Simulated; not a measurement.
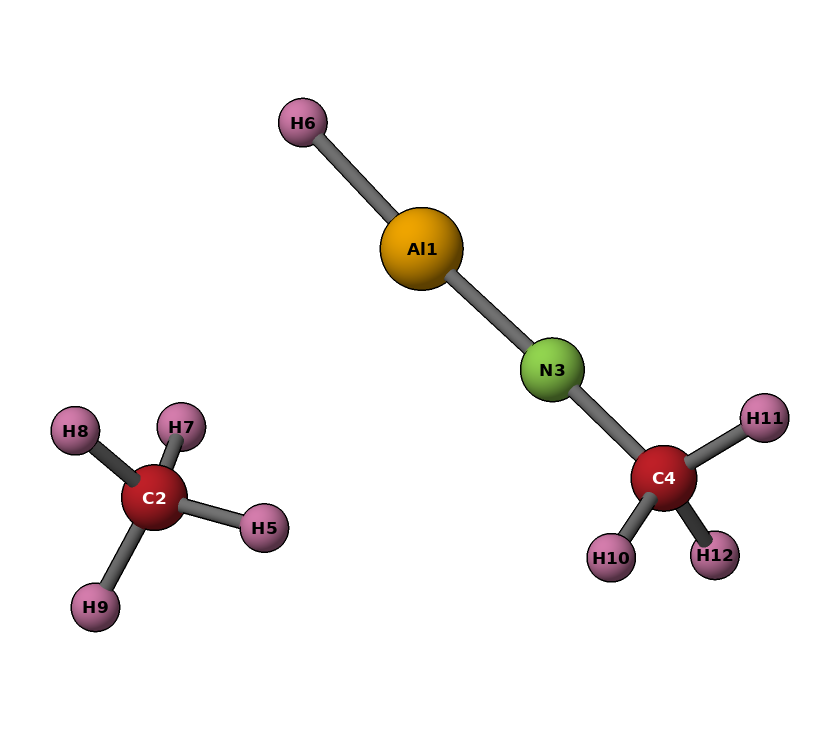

The questions are on Mulliken charges. Computed geometry: PBE0-D4/def2-TZVP optimisation. Level of theory: RKS PBE0-D4/def2-TZVP.

Give the Mulliken charges atom by atom.

| atom | value (e) |
| --- | --- |
| Al1 | 0.22 |
| C2 | −0.58 |
| N3 | −0.32 |
| C4 | −0.26 |
| H5 | 0.17 |
| H6 | 0.00 |
| H7 | 0.14 |
| H8 | 0.14 |
| H9 | 0.15 |
| H10 | 0.11 |
| H11 | 0.11 |
| H12 | 0.11 |

Mulliken values depend strongly on the basis set and can even reverse the polarity of a bond.

Cost: the PBE0-D4/def2-TZVP run behind this (12 atoms in its input) needed 22 s of wall time on 4 threads (processor not recorded). The program was a development build.
